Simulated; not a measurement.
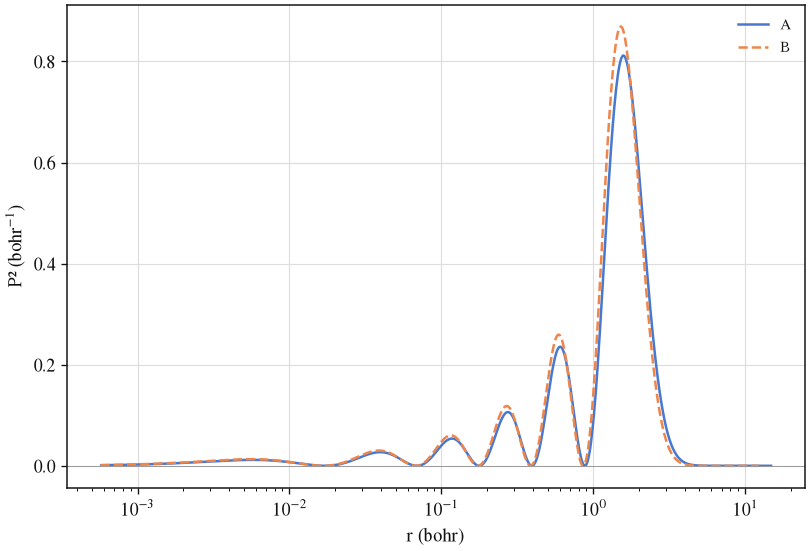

Two nuclei with the same 86 electrons, [Rn], were computed: Fr⁺; Ra²⁺. The calculation used the in-house radial solver at this level: scalar-relativistic Kohn-Sham, PBE, spin-polarised, spherical densities, finite nucleus.

The plot shows P² of the 6s down orbital in both runs (large components where relativistic).

Assign A and B.

Answer. A is Fr⁺ (⟨r⟩ = 1.76 bohr, eigenvalue −33.7 eV); B is Ra²⁺ (⟨r⟩ = 1.67 bohr, eigenvalue −47.2 eV). The larger nuclear charge pulls the orbital in.

Timing: of two timed runs behind this, the shorter took 12 s of wall time and the longer 13 s, on one thread (processor not recorded).
